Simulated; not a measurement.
# Electronic density of states of liquid 67SiO₂-18Na₂O-15SrO (mol %) at 3300 K

Liquid 67SiO₂-18Na₂O-15SrO (mol %) at 3300 K. The cell, 111 atoms, is a snapshot of molecular dynamics with a classical force field. Computed with PBE (a plane-wave cutoff of 420 eV and the Γ point alone). The curves show what each element contributes.

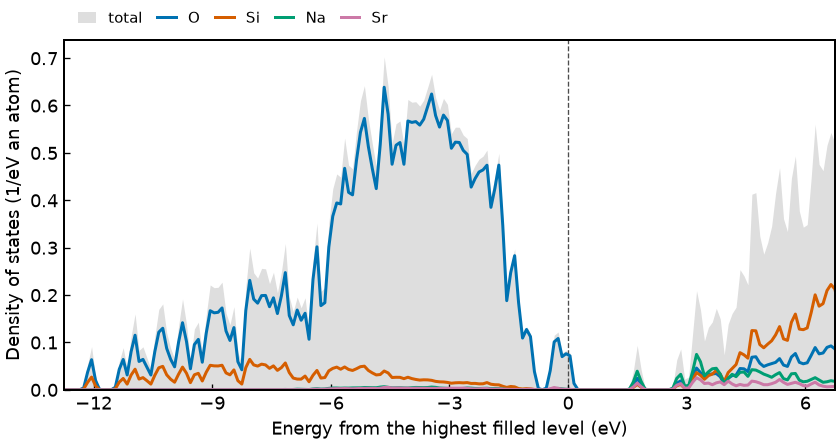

Filled and empty levels are 1.8 eV apart. Only the Γ point was run; other k-points may narrow this a little. The uppermost 1.5 eV of filled states are almost all O p. Above the gap the curves fall short of the total, since atomic orbitals describe the empty states only in part. The lone peak at 1.8 eV is a single level: the Γ point catches only the bottom of that band, and more k-points would fill the empty stretch above it. Gaps from PBE are as a rule too small. This cell is one sample of the disorder; single levels at the edges of the gap, and with them its width, differ from sample to sample.

Measured cost: 27 s on 4 threads of Arm Neoverse V2, shared host (SCF and DOS, PBE, Na14Sr6Si26O65, 111 atoms, k-mesh 1×1×1, cutoff 420 eV).
